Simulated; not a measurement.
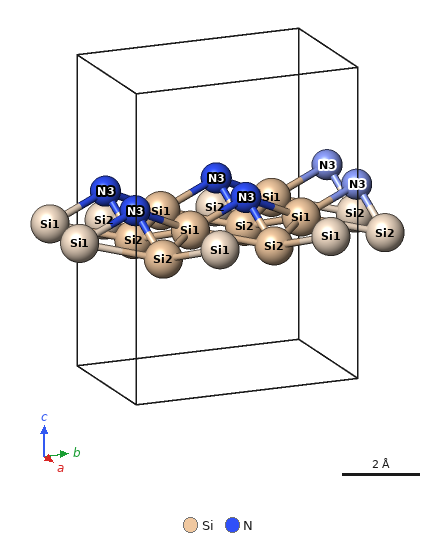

**Figure 1.** The starting structure (ball-and-stick view of the 2 × 2 repeat of the cell, with the vacuum cut short, seen slightly off an axis; neighbours outside the cell are drawn fainter; atoms are numbered from 1 in the order of the input). An atom can appear more than once, as a periodic image. Near neighbours in the periodic cell (some may lie outside the picture): Si has 2 N at 2.04 Å and 3 Si at 2.27 Å; Si has 1 N at 1.60 Å and 3 Si at 2.27 Å; N has 3 Si at 1.60 to 2.04 Å.

# Si₂N: geometry relaxation (part 1 of 3)

The run: geometry relaxation of Si₂N (slab, 3 atoms in the cell). Method and program: DFT PBE+D3(BJ), scalar-relativistic, plane waves, PAW, spin-polarised.

The input holds or restrains some coordinates. Forces given for the steps count only the free coordinates. Figures and captions count atoms from 1; the log counts them from 0 in places.

The input:
```yaml
crystal:
  lattice:
    - [3.8472023606, 0.0, 0.0]
    - [-1.9236011803, 3.3317749778, 0.0]
    - [0.0, 0.0, 15.972348569]
  atoms:
    - { symbol: Si, position: [0.3333333333, 0.6666666667, 0.2800056954] }
    - { symbol: Si, position: [0.6666666667, 0.3333333333, 0.2504328016] }
    - { symbol: "N", position: [0.3333333333, 1.1666666667, 0.3228843762], spin: 3.0 }
basis:
  ecutwfc: 420
kpoints:
  mp_grid: { grid: [9, 9, 1] }
hamiltonian:
  xc: pbe
  dispersion: d3bj
scf:
  occupations: { method: gaussian, width: 0.1 }
output:
  forces: true
  eigenvalues: true
  populations: true
  write_density: true
  write_potential: true
  elf: true
  volumetric_format: npy
magnetization:
  spin_polarized: true
relax:
  adjacent_minimum: "off"
  f_tol: 0.025
  max_steps: 16
  constraints: [{ sites: [0, 1] }, { sites: [2], fix: xy }]
efield:
  axis: 3
  dipole_correction: true
  ramp_width: 0.04
```

Run on 1 thread of Arm Neoverse N1, 24 GiB of memory available, shared host.

Run as:
```bash
dft run input.yaml --threads 1 --pin off --max-ram 3072MiB --backend cpu --events-out ev --progress --plain --runs-dir out
```

What the program printed:
```
Engine: dft, aarch64-unknown-linux-gnu
Pseudopotentials: kind: paw
Pseudopotential: Si, paw, valence charge 4, recommended cutoff 420 eV (normal), Si.paw
Pseudopotential: N, paw, valence charge 5, recommended cutoff 420 eV (normal), N.paw
Functional definition: PBE
  parameter kappa = 0.804
  parameter beta = 0.06672455060314922
  exchange = pbe_x(kappa = kappa, mu = beta*pi^2/3)
  correlation = pbe_c(beta = beta)
Crystal: 3 atoms, lattice volume = 204.734 Å³
Basis set: ecut = 420 eV, 3989 PW (Γ), exchange–correlation on 54×54×216 points (8 copies of the dense FFT grid, shifted against one another)
Bands: 12, of which v1, the nominal top of the filled ones, is band 7 counted from 1 (6 counted from 0)
Symmetry: 2 space group operations
k-points: 25 of 81 (time reversal used)
Non-local potential: Si, projectors of the file, l = 0: 2, l = 1: 2, l = 2: 2
Non-local potential: N, projectors of the file, l = 0: 2, l = 1: 2, l = 2: 1
PAW form: soft (Blöchl's): semilocal exchange-correlation on the pseudo side does not see the compensation charge
PAW one-centre angular grid: Si, 110 points (default); XC on 64 Gauss nodes
PAW one-centre angular grid: N, 110 points (default); XC on 64 Gauss nodes
Initial density: superposition of atomic densities (neutral atoms: chi_scale 0, normalization atom)
Starting moments: Σ|m| = 3 μB on 1 of 3 sites
Initial wavefunctions: pseudopotential atomic-orbital guess
Functional: x = pbe(κ = 0.804, μ = 0.2195149727645171), c = pbe(β = 0.06672455060314922)
SCF iter   1: F=—  HF=-1652.415254 eV  |F-HF|=—  |Δ(HF+E_count)|=         —  Δρ=6.20e-2 (↑2.00e-2 ↓6.20e-2)  dr2=8.43e0  dr2_m=2.67e0  M=0.857 μB ∫|m|=1.055 μB  β_m=0.30  ethr=3.10e-3  p=0.000 e·Å  D=9.22e-9 V/Å  ΔV_dip=-0.00 eV  dr2_dipole=2.03e-1  V_vac-E_F(+/−)=6.68/6.68 eV  ⟨swp⟩=9.0  Hψ=5626  notcnv=0
efield: sawtooth ramp at fractional position 0.7667 (placed from the atoms, in the widest stretch of the axis that holds none; the zero of the levels goes with the place), width 0.0400; the density the first Hamiltonian is built on has a dipole p = 0.000 e·Å; the dipole correction subtracts the counter field D = 9.22e-9 V/Å, which shifts the + side's vacuum level by -0.00 eV against the − side's; the planar-averaged density in the ramp window peaks in size at 2.3e-8 e/Å³
preconditioner: auto → LDOS  [metal: Δε(μ)=0.090 eV  Ē_g=9.889 eV  σ=0.100 eV  W_gap=0.46  n_scr=8 (ndim 8)  ℏωp=8.6 eV  f_vac=0.649  D(μ)=0.76/eV (n_scr^D=4)]
spin=Collinear: LDOS preconditioning applied to the charge; magnetization (m = ρ↑ − ρ↓) channel mixes plain (no charge-response kernel on spin).
SCF iter   2: F=—  HF=-1652.135489 eV  |F-HF|=—  |Δ(HF+E_count)|=   2.80e-1  Δρ=4.10e-2 (↑1.70e-2 ↓4.10e-2)  dr2=3.00e0  dr2_m=1.43e0  M=0.756 μB ∫|m|=0.910 μB  β_m=0.30  ethr=3.10e-3  p=0.004 e·Å  D=3.78e-3 V/Å  ΔV_dip=-0.06 eV  dr2_dipole=1.25e-1  V_vac-E_F(+/−)=5.91/5.97 eV  ⟨swp⟩=3.2  Hψ=1664  notcnv=0  defer=54  κ⁻¹=1.0e0(r=1)
SCF iter   3: F=—  HF=-1652.015225 eV  |F-HF|=—  |Δ(HF+E_count)|=   1.20e-1  Δρ=2.23e-2 (↑2.23e-2 ↓1.91e-2)  dr2=9.83e-2  dr2_m=7.74e-1  M=0.747 μB ∫|m|=0.850 μB  β_m=0.30  ethr=3.10e-3  p=-0.021 e·Å  D=-1.82e-2 V/Å  ΔV_dip=0.29 eV  dr2_dipole=4.82e-3  V_vac-E_F(+/−)=5.18/4.89 eV  ⟨swp⟩=3.8  Hψ=1569  notcnv=0  defer=55  κ⁻¹=1.7e-2(r=2)
SCF iter   4: F=—  HF=-1652.246782 eV  |F-HF|=—  |Δ(HF+E_count)|=   2.32e-1  Δρ=1.70e-2 (↑1.46e-2 ↓1.70e-2)  dr2=6.45e-2  dr2_m=4.62e-1  M=0.726 μB ∫|m|=0.798 μB  β_m=0.30  ethr=7.56e-4  p=-0.039 e·Å  D=-3.41e-2 V/Å  ΔV_dip=0.54 eV  dr2_dipole=5.20e-3  V_vac-E_F(+/−)=5.45/4.90 eV  ⟨swp⟩=2.7  Hψ=1424  notcnv=0  defer=62  κ⁻¹=1.8e-3(r=3)
SCF iter   5: F=—  HF=-1652.381464 eV  |F-HF|=—  |Δ(HF+E_count)|=   1.35e-1  Δρ=1.24e-2 (↑1.24e-2 ↓1.19e-2)  dr2=1.87e-3  dr2_m=2.77e-1  M=0.693 μB ∫|m|=0.747 μB  β_m=0.30  ethr=4.96e-4  p=-0.057 e·Å  D=-5.05e-2 V/Å  ΔV_dip=0.81 eV  dr2_dipole=1.96e-5  V_vac-E_F(+/−)=5.44/4.64 eV  ⟨swp⟩=2.4  Hψ=852  notcnv=0  defer=62  κ⁻¹=1.3e-4(r=4)
SCF iter   6: F=—  HF=-1652.463563 eV  |F-HF|=—  |Δ(HF+E_count)|=   8.21e-2  Δρ=9.91e-3 (↑9.37e-3 ↓9.91e-3)  dr2=2.13e-3  dr2_m=1.74e-1  M=0.661 μB ∫|m|=0.703 μB  β_m=0.30  ethr=1.44e-5  p=-0.060 e·Å  D=-5.29e-2 V/Å  ΔV_dip=0.85 eV  dr2_dipole=2.68e-4  V_vac-E_F(+/−)=5.47/4.63 eV  ⟨swp⟩=2.8  Hψ=1304  notcnv=0  defer=62  κ⁻¹=1.2e-5(r=5)
SCF iter   7: F=—  HF=-1652.513229 eV  |F-HF|=—  |Δ(HF+E_count)|=   4.97e-2  Δρ=7.90e-3 (↑7.43e-3 ↓7.90e-3)  dr2=1.64e-3  dr2_m=1.10e-1  M=0.633 μB ∫|m|=0.667 μB  β_m=0.89  ethr=1.44e-5  p=-0.062 e·Å  D=-5.48e-2 V/Å  ΔV_dip=0.88 eV  dr2_dipole=2.22e-4  V_vac-E_F(+/−)=5.48/4.60 eV  ⟨swp⟩=2.0  Hψ=895  notcnv=0  defer=62
Mixer restart at iter 7: flushing history
spin-set hold released at iteration 7 (site moments contracting): the magnetisation degrees of freedom join the quasi-Newton model from the next iteration; the mixer history was flushed
SCF iter   8: F=—  HF=-1652.575461 eV  |F-HF|=—  |Δ(HF+E_count)|=   6.22e-2  Δρ=3.27e-3 (↑2.65e-3 ↓3.27e-3)  dr2=3.62e-3  dr2_m=1.63e-2  M=0.569 μB ∫|m|=0.589 μB  β_m=0.40  ethr=1.26e-5  p=-0.063 e·Å  D=-5.54e-2 V/Å  ΔV_dip=0.89 eV  dr2_dipole=5.26e-4  V_vac-E_F(+/−)=5.48/4.59 eV  ⟨swp⟩=3.6  Hψ=1292  notcnv=0  defer=62
density mixer auto → msr1: a metal under ldos (density of states about μ 0.89 of a free-electron gas's, 8 screened modes)
SCF iter   9: F=—  HF=-1652.590030 eV  |F-HF|=—  |Δ(HF+E_count)|=   1.46e-2  Δρ=6.84e-4 (↑5.95e-4 ↓6.84e-4)  dr2=2.42e-3  dr2_m=5.91e-4  M=0.519 μB ∫|m|=0.533 μB  β_m=0.70  ethr=1.26e-5  p=-0.065 e·Å  D=-5.71e-2 V/Å  ΔV_dip=0.91 eV  dr2_dipole=3.91e-4  V_vac-E_F(+/−)=5.49/4.57 eV  ⟨swp⟩=3.1  Hψ=1253  notcnv=0  defer=62
SCF iter  10: F=—  HF=-1652.597828 eV  |F-HF|=—  |Δ(HF+E_count)|=   7.80e-3  Δρ=1.99e-4 (↑1.99e-4 ↓1.98e-4)  dr2=3.49e-4  dr2_m=4.89e-5  M=0.492 μB ∫|m|=0.502 μB  β_m=0.85  ethr=1.26e-5  p=-0.068 e·Å  D=-6.03e-2 V/Å  ΔV_dip=0.96 eV  dr2_dipole=5.71e-5  V_vac-E_F(+/−)=5.51/4.55 eV  ⟨swp⟩=2.0  Hψ=941  notcnv=0  defer=62
SCF iter  11: F=—  HF=-1652.597913 eV  |F-HF|=—  |Δ(HF+E_count)|=   8.45e-5  Δρ=1.13e-4 (↑1.13e-4 ↓9.49e-5)  dr2=8.45e-5  dr2_m=1.41e-5  M=0.483 μB ∫|m|=0.492 μB  β_m=0.93  ethr=2.68e-6  p=-0.069 e·Å  D=-6.11e-2 V/Å  ΔV_dip=0.98 eV  dr2_dipole=1.27e-5  V_vac-E_F(+/−)=5.51/4.54 eV  ⟨swp⟩=2.7  Hψ=867  notcnv=0  defer=62
SCF iter  12: F=—  HF=-1652.597965 eV  |F-HF|=—  |Δ(HF+E_count)|=   5.17e-5  Δρ=4.16e-5 (↑4.16e-5 ↓3.62e-5)  dr2=7.26e-6  dr2_m=1.84e-6  M=0.472 μB ∫|m|=0.482 μB  β_m=0.96  ethr=1.20e-7  p=-0.070 e·Å  D=-6.19e-2 V/Å  ΔV_dip=0.99 eV  dr2_dipole=1.60e-7  V_vac-E_F(+/−)=5.52/4.53 eV  ⟨swp⟩=19.6  Hψ=7380  notcnv=0
SCF iter  13: F=—  HF=-1652.597971 eV  |F-HF|=—  |Δ(HF+E_count)|=   6.37e-6  Δρ=2.42e-5 (↑2.23e-5 ↓2.42e-5)  dr2=2.81e-6  dr2_m=5.52e-7  M=0.469 μB ∫|m|=0.479 μB  β_m=0.98  ethr=5.58e-8  p=-0.070 e·Å  D=-6.20e-2 V/Å  ΔV_dip=0.99 eV  dr2_dipole=5.18e-9  V_vac-E_F(+/−)=5.52/4.53 eV  ⟨swp⟩=14.7  Hψ=5429  notcnv=0
SCF iter  14: F=—  HF=-1652.597974 eV  |F-HF|=—  |Δ(HF+E_count)|=   2.78e-6  Δρ=8.76e-6 (↑8.76e-6 ↓8.03e-6)  dr2=4.73e-7  dr2_m=6.05e-8  M=0.467 μB ∫|m|=0.477 μB  β_m=0.99  ethr=2.16e-8  p=-0.070 e·Å  D=-6.20e-2 V/Å  ΔV_dip=0.99 eV  dr2_dipole=2.71e-8  V_vac-E_F(+/−)=5.52/4.53 eV  ⟨swp⟩=15.3  Hψ=5419  notcnv=0
SCF iter  15: F=-1652.597974 eV  HF=-1652.597974 eV  |F-HF|=6.26e-8  |Δ(HF+E_count)|=   3.79e-7  Δρ=3.59e-6 (↑3.59e-6 ↓2.14e-6)  dr2=3.03e-8  dr2_m=1.09e-8  M=0.466 μB ∫|m|=0.476 μB  ethr=3.64e-9  p=-0.070 e·Å  D=-6.19e-2 V/Å  ΔV_dip=0.99 eV  dr2_dipole=2.92e-9  V_vac-E_F(+/−)=5.52/4.53 eV  ⟨swp⟩=12.9  Hψ=4805  notcnv=0
SCF 1 converged in 15 iterations: F = -1652.597974 eV  dr2 = 3.03e-8
  greatest PAW one-centre occupation: 0.828 electrons in one spin orbital (limit 2), on the N atom at site 2 (counted from 0), in its partial waves of l = 0
relax step   1: F+E_penalty+E_count = -1652.59797416 eV  Δ(F+E_penalty+E_count) = +0.000e0 eV  max|allowed force component| = 2.483e0 eV/Å  Δτ_max = 0.0000 Å  (15 SCF iters, dr2 threshold 1.56e-5 eV, accepted)
Initial density: handed on by an earlier stage of this run
Starting moments: Σ|m| = 3 μB on 1 of 3 sites; this step starts from the density that it was given
Initial wavefunctions: those handed on with the density
iter 1 solved again at ethr=1.73e-4 eV; its pass at ethr=3.10e-3 eV (dr2=2.26e-2 eV) is discarded
SCF iter   1: F=—  HF=-1652.673602 eV  |F-HF|=—  |Δ(HF+E_count)|=         —  Δρ=4.52e-3 (↑2.94e-3 ↓4.52e-3)  dr2=2.22e-2  dr2_m=2.19e-2  M=0.501 μB ∫|m|=0.511 μB  β_m=1.20  ethr=1.73e-4  p=-0.070 e·Å  D=-6.19e-2 V/Å  ΔV_dip=0.99 eV  dr2_dipole=2.82e-5  V_vac-E_F(+/−)=5.52/4.53 eV  ⟨swp⟩=1.0  Hψ=2941  notcnv=0  defer=56
efield: sawtooth ramp at fractional position 0.7667 (handed on by an earlier solve), width 0.0400; the density the first Hamiltonian is built on has a dipole p = -0.070 e·Å; the dipole correction subtracts the counter field D = -6.19e-2 V/Å, which shifts the + side's vacuum level by +0.99 eV against the − side's; the planar-averaged density in the ramp window peaks in size at 4.4e-7 e/Å³
preconditioner: auto → LDOS  [metal: Δε(μ)=0.024 eV  Ē_g=8.588 eV  σ=0.100 eV  W_gap=0.13  n_scr=8 (ndim 8)  ℏωp=8.6 eV  f_vac=0.674  D(μ)=2.43/eV (n_scr^D=6)]
spin=Collinear: LDOS preconditioning applied to the charge; magnetization (m = ρ↑ − ρ↓) channel mixes plain (no charge-response kernel on spin).
SCF iter   2: F=—  HF=-1652.692847 eV  |F-HF|=—  |Δ(HF+E_count)|=   1.92e-2  Δρ=1.17e-3 (↑1.11e-3 ↓1.17e-3)  dr2=8.73e-3  dr2_m=2.51e-4  M=0.528 μB ∫|m|=0.536 μB  β_m=0.32  ethr=1.71e-4  p=-0.073 e·Å  D=-6.43e-2 V/Å  ΔV_dip=1.03 eV  dr2_dipole=1.69e-5  V_vac-E_F(+/−)=5.57/4.54 eV  ⟨swp⟩=2.1  Hψ=964  notcnv=0  defer=56
density mixer auto → msr1: a metal under ldos (density of states about μ 0.94 of a free-electron gas's, 8 screened modes)
SCF iter   3: F=—  HF=-1652.690913 eV  |F-HF|=—  |Δ(HF+E_count)|=   1.93e-3  Δρ=8.63e-4 (↑8.63e-4 ↓7.19e-4)  dr2=3.02e-3  dr2_m=4.03e-4  M=0.538 μB ∫|m|=0.546 μB  β_m=0.58  ethr=6.72e-5  p=-0.075 e·Å  D=-6.66e-2 V/Å  ΔV_dip=1.06 eV  dr2_dipole=1.36e-6  V_vac-E_F(+/−)=5.61/4.55 eV  ⟨swp⟩=1.5  Hψ=712  notcnv=0  defer=56
SCF iter   4: F=—  HF=-1652.690890 eV  |F-HF|=—  |Δ(HF+E_count)|=   2.32e-5  Δρ=2.34e-4 (↑1.63e-4 ↓2.34e-4)  dr2=1.83e-4  dr2_m=4.41e-5  M=0.553 μB ∫|m|=0.561 μB  β_m=0.74  ethr=2.32e-5  p=-0.079 e·Å  D=-7.02e-2 V/Å  ΔV_dip=1.12 eV  dr2_dipole=3.27e-6  V_vac-E_F(+/−)=5.67/4.55 eV  ⟨swp⟩=2.7  Hψ=874  notcnv=0  defer=56
SCF iter   5: F=—  HF=-1652.691072 eV  |F-HF|=—  |Δ(HF+E_count)|=   1.82e-4  Δρ=1.03e-4 (↑9.35e-5 ↓1.03e-4)  dr2=2.94e-5  dr2_m=1.48e-5  M=0.565 μB ∫|m|=0.574 μB  β_m=0.87  ethr=1.41e-6  p=-0.081 e·Å  D=-7.13e-2 V/Å  ΔV_dip=1.14 eV  dr2_dipole=1.97e-6  V_vac-E_F(+/−)=5.69/4.55 eV  ⟨swp⟩=2.7  Hψ=883  notcnv=0  defer=56
iter 6 did not close the SCF: its close was put off for a magnetic moment that had not settled (scf_convergence_deferred on its scf_iter line)
SCF iter   6: F=-1652.691121 eV  HF=-1652.691119 eV  |F-HF|=1.90e-6  |Δ(HF+E_count)|=   4.78e-5  Δρ=4.83e-5 (↑4.83e-5 ↓3.21e-5)  dr2=6.43e-6  dr2_m=2.00e-6  M=0.576 μB ∫|m|=0.584 μB  β_m=0.94  ethr=2.26e-7  p=-0.081 e·Å  D=-7.15e-2 V/Å  ΔV_dip=1.14 eV  dr2_dipole=7.88e-8  V_vac-E_F(+/−)=5.69/4.55 eV  ⟨swp⟩=20.1  Hψ=6837  notcnv=0
iter 7 did not close the SCF: its close was put off for a magnetic moment that had not settled (scf_convergence_deferred on its scf_iter line)
SCF iter   7: F=-1652.691129 eV  HF=-1652.691128 eV  |F-HF|=9.31e-7  |Δ(HF+E_count)|=   8.33e-6  Δρ=1.41e-5 (↑1.41e-5 ↓1.28e-5)  dr2=9.55e-7  dr2_m=1.80e-7  M=0.580 μB ∫|m|=0.588 μB  β_m=0.95  ethr=4.95e-8  p=-0.081 e·Å  D=-7.13e-2 V/Å  ΔV_dip=1.14 eV  dr2_dipole=2.92e-8  V_vac-E_F(+/−)=5.69/4.55 eV  ⟨swp⟩=12.6  Hψ=5404  notcnv=0
SCF iter   8: F=-1652.691130 eV  HF=-1652.691130 eV  |F-HF|=1.66e-7  |Δ(HF+E_count)|=   1.78e-6  Δρ=6.57e-6 (↑6.57e-6 ↓5.73e-6)  dr2=1.80e-7  dr2_m=4.20e-8  M=0.581 μB ∫|m|=0.589 μB  ethr=7.35e-9  p=-0.081 e·Å  D=-7.13e-2 V/Å  ΔV_dip=1.14 eV  dr2_dipole=8.44e-9  V_vac-E_F(+/−)=5.69/4.55 eV  ⟨swp⟩=12.2  Hψ=4867  notcnv=0
SCF 2 converged in 8 iterations: F = -1652.691130 eV  dr2 = 1.80e-7
relax step   2: F+E_penalty+E_count = -1652.69112973 eV  Δ(F+E_penalty+E_count) = -9.316e-2 eV  max|allowed force component| = 1.497e0 eV/Å  Δτ_max = 0.0471 Å  (8 SCF iters, dr2 threshold 1.00e-4 eV, accepted)
iter 1 solved again at ethr=4.03e-4 eV; its pass at ethr=3.10e-3 eV (dr2=5.24e-2 eV) is discarded
SCF iter   1: F=—  HF=-1652.706586 eV  |F-HF|=—  |Δ(HF+E_count)|=         —  Δρ=6.96e-3 (↑4.77e-3 ↓6.96e-3)  dr2=5.09e-2  dr2_m=5.45e-2  M=0.622 μB ∫|m|=0.633 μB  β_m=1.20  ethr=4.03e-4  p=-0.081 e·Å  D=-7.13e-2 V/Å  ΔV_dip=1.14 eV  dr2_dipole=5.97e-5  V_vac-E_F(+/−)=5.66/4.53 eV  ⟨swp⟩=1.0  Hψ=3346  notcnv=0  defer=54
efield: sawtooth ramp at fractional position 0.7667 (handed on by an earlier solve), width 0.0400; the density the first Hamiltonian is built on has a dipole p = -0.081 e·Å; the dipole correction subtracts the counter field D = -7.13e-2 V/Å, which shifts the + side's vacuum level by +1.14 eV against the − side's; the planar-averaged density in the ramp window peaks in size at 3.6e-7 e/Å³
preconditioner: auto → LDOS  [metal: Δε(μ)=0.007 eV  Ē_g=10.216 eV  σ=0.100 eV  W_gap=0.04  n_scr=8 (ndim 8)  ℏωp=9.4 eV  f_vac=0.671  D(μ)=1.80/eV (n_scr^D=6)]
spin=Collinear: LDOS preconditioning applied to the charge; magnetization (m = ρ↑ − ρ↓) channel mixes plain (no charge-response kernel on spin).
SCF iter   2: F=—  HF=-1652.755798 eV  |F-HF|=—  |Δ(HF+E_count)|=   4.92e-2  Δρ=1.81e-3 (↑1.65e-3 ↓1.81e-3)  dr2=2.01e-2  dr2_m=5.52e-4  M=0.651 μB ∫|m|=0.658 μB  β_m=0.32  ethr=3.92e-4  p=-0.085 e·Å  D=-7.54e-2 V/Å  ΔV_dip=1.21 eV  dr2_dipole=7.65e-5  V_vac-E_F(+/−)=5.75/4.54 eV  ⟨swp⟩=2.0  Hψ=1084  notcnv=0  defer=54
density mixer auto → msr1: a metal under ldos (density of states about μ 0.89 of a free-electron gas's, 8 screened modes)
SCF iter   3: F=—  HF=-1652.750971 eV  |F-HF|=—  |Δ(HF+E_count)|=   4.83e-3  Δρ=1.26e-3 (↑1.26e-3 ↓1.03e-3)  dr2=5.98e-3  dr2_m=8.48e-4  M=0.658 μB ∫|m|=0.666 μB  β_m=0.55  ethr=1.54e-4  p=-0.090 e·Å  D=-7.98e-2 V/Å  ΔV_dip=1.28 eV  dr2_dipole=1.25e-5  V_vac-E_F(+/−)=5.82/4.55 eV  ⟨swp⟩=1.6  Hψ=740  notcnv=0  defer=54
SCF iter   4: F=—  HF=-1652.750912 eV  |F-HF|=—  |Δ(HF+E_count)|=   5.86e-5  Δρ=2.40e-4 (↑1.90e-4 ↓2.40e-4)  dr2=1.09e-4  dr2_m=4.65e-5  M=0.666 μB ∫|m|=0.674 μB  β_m=0.67  ethr=4.60e-5  p=-0.096 e·Å  D=-8.51e-2 V/Å  ΔV_dip=1.36 eV  dr2_dipole=1.98e-11  V_vac-E_F(+/−)=5.91/4.55 eV  ⟨swp⟩=2.4  Hψ=867  notcnv=0  defer=54
SCF iter   5: F=—  HF=-1652.751132 eV  |F-HF|=—  |Δ(HF+E_count)|=   2.20e-4  Δρ=8.63e-5 (↑7.02e-5 ↓8.63e-5)  dr2=6.69e-6  dr2_m=1.00e-5  M=0.670 μB ∫|m|=0.679 μB  β_m=0.83  ethr=8.38e-7  p=-0.097 e·Å  D=-8.61e-2 V/Å  ΔV_dip=1.38 eV  dr2_dipole=5.92e-8  V_vac-E_F(+/−)=5.92/4.55 eV  ⟨swp⟩=2.2  Hψ=924  notcnv=0  defer=54
iter 6 did not close the SCF: its close was put off for a magnetic moment that had not settled (scf_convergence_deferred on its scf_iter line)
SCF iter   6: F=-1652.751167 eV  HF=-1652.751166 eV  |F-HF|=1.03e-6  |Δ(HF+E_count)|=   3.45e-5  Δρ=2.70e-5 (↑2.70e-5 ↓1.70e-5)  dr2=7.96e-7  dr2_m=8.02e-7  M=0.673 μB ∫|m|=0.682 μB  β_m=0.92  ethr=5.15e-8  p=-0.098 e·Å  D=-8.64e-2 V/Å  ΔV_dip=1.38 eV  dr2_dipole=2.82e-8  V_vac-E_F(+/−)=5.93/4.55 eV  ⟨swp⟩=20.3  Hψ=6337  notcnv=0
SCF iter   7: F=-1652.751168 eV  HF=-1652.751168 eV  |F-HF|=2.82e-7  |Δ(HF+E_count)|=   1.81e-6  Δρ=7.30e-6 (↑7.30e-6 ↓4.99e-6)  dr2=7.52e-8  dr2_m=5.60e-8  M=0.674 μB ∫|m|=0.683 μB  ethr=6.12e-9  p=-0.098 e·Å  D=-8.64e-2 V/Å  ΔV_dip=1.38 eV  dr2_dipole=8.68e-10  V_vac-E_F(+/−)=5.93/4.55 eV  ⟨swp⟩=11.6  Hψ=4842  notcnv=0
SCF 3 converged in 7 iterations: F = -1652.751168 eV  dr2 = 7.52e-8
  greatest PAW one-centre occupation: 0.827 electrons in one spin orbital (limit 2), on the N atom at site 2 (counted from 0), in its partial waves of l = 0
```

Time and hardware: the PBE+D3(BJ) relaxation behind this (3 atoms in its input) took 2.7 min on one thread of Arm Neoverse N1. The machine was shared with other jobs. The program was a development build.
